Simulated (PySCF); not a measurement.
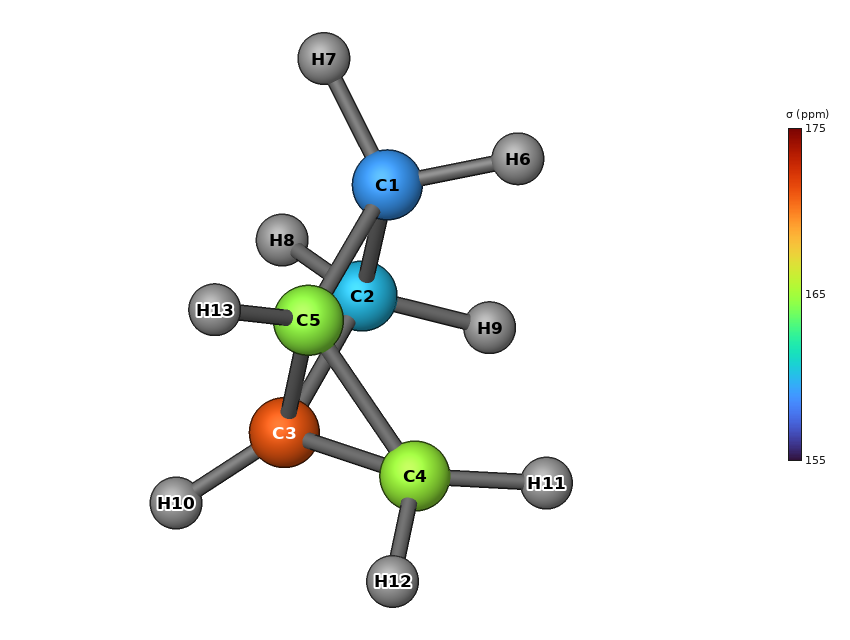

Atoms are coloured by their isotropic NMR shieldings (C only, the others grey). Geometry: a frame of a GFN2-xTB molecular-dynamics simulation, not a minimum. Level of theory: GIAO PBE0/pcSseg-1 NMR shielding, non-relativistic, gas phase (PySCF 2.14.0).

### Which C atom is the most shielded (lowest chemical shift)?

C3 (171.1 ppm).

### Which C atom is the least shielded (highest chemical shift)?

C1 (159.1 ppm).

### How wide is the range of C shifts?

12.0 ppm.

Give the isotropic NMR shieldings of the C atoms atom by atom.

```
atom  σ (ppm)
  C1    159.1
  C2    160.1
  C3    171.1
  C4    165.0
  C5    164.7
```

Run time: the PBE0/pcSseg-1 NMR shielding run behind this (13 atoms in its input) took 26 s (wall time) on one thread (processor not recorded).
